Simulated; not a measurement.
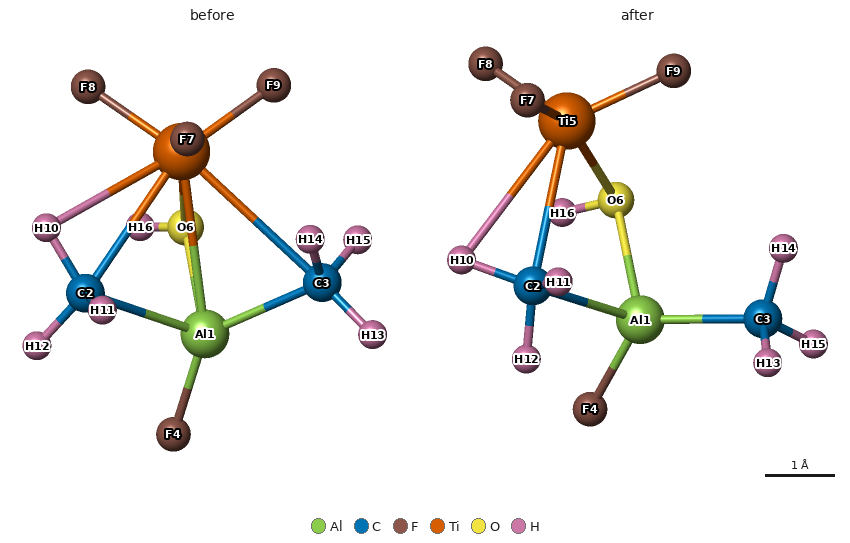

The structure of C₂H₇AlF₄OTi before (left) and after (right) a constrained relaxation, at one scale.

Style: ball-and-stick. Shown face on.

The reaction that was planned forms Al1–O6, C2–Ti5 and breaks Al1–C2, Ti5–O6 (atoms numbered from 1 in input order).

Method: RKS PBE0-D4/def2-SVP. (held fixed: the distance between atoms 1 (Al) and 6 (O), the distance between atoms 2 (C) and 5 (Ti), the distance between atoms 1 (Al) and 2 (C), the distance between atoms 5 (Ti) and 6 (O), counting from 1; force threshold 0.04 eV/Å; at most 150 steps)

Describe what moved and what it gained.

Answer. After 36 accepted moves (38 points after the start) the energy has fallen by 0.437 eV. Largest force component left free by the constraints: 0.76 eV/Å at the start, 0.028 eV/Å at the end. The line search rejected the trial steps at points 7, 8 of the run, counted from 0. The forces were under the threshold at step 9 (counted from 0), but the run went on from there. H15 moves most after the best rigid fit: 1.58 Å. By element the largest moves are H 1.58 Å, F 1.36 Å, Ti 0.73 Å, C 0.58 Å, O 0.42 Å, Al 0.27 Å. Near-neighbour distances that change, for instance: Ti5–H15 2.938 → 4.887 Å, C3–Ti5 2.791 → 4.040 Å, Ti5–H14 2.458 → 3.654 Å, Al1–Ti5 2.757 → 3.174 Å. Bonds break, among them: C3–Ti5 (2.79 → 4.04 Å). Bond angles that change, for instance: C2–Ti5–F9 160.6° → 123.9°, Al1–C2–H12 96.8° → 70.3°, C2–Ti5–F8 94.5° → 119.2°. Among other motions, torsion angles change about Al1–C3 by about 55°.

The PBE0-D4/def2-SVP run behind this (16 atoms in its input) took 94 s (wall time) on one NVIDIA H100 GPU, with 4 threads of AMD EPYC 7R13. Command: `dft run in.yaml --threads 4 --pin off --events-out ev --progress --plain --max-ram 66560MiB --backend cuda --devices 0, --max-vram 37GiB`. The host and GPU were shared, and the program was a development build.
